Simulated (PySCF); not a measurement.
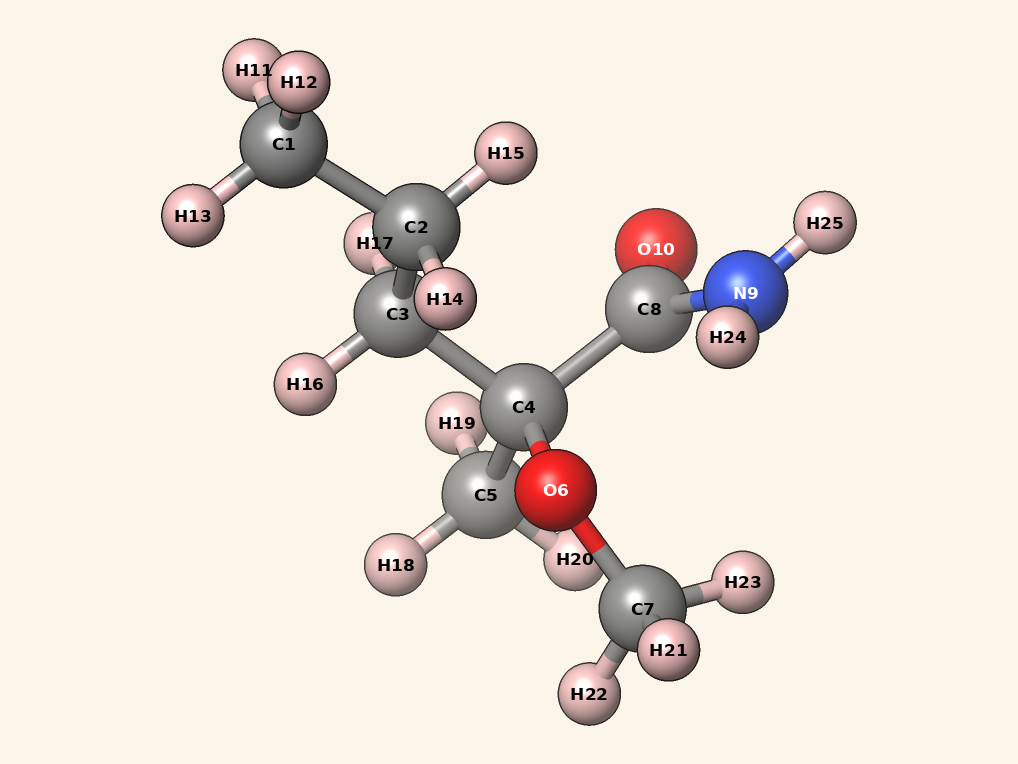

Distant atoms are faded towards the background colour. The computed structure is the end point of a PBE0-D3(BJ)/def2-SVP optimisation. No frequency run is at hand to confirm it as a minimum.

Q: Find the stereocentres and stereogenic double bonds.

A: Centres: C4.

Q: What are the Cahn–Ingold–Prelog descriptors?

A: C4: S (priorities O6 > C8 > C3 > C5).

Q: Give a SMILES with the stereochemistry.

A: CCC[C@](C)(OC)C(N)=O

Cost: the PBE0-D3(BJ)/def2-SVP geometry optimisation behind this (25 atoms in its input) needed 3.8 min of wall time on one thread (processor not recorded).
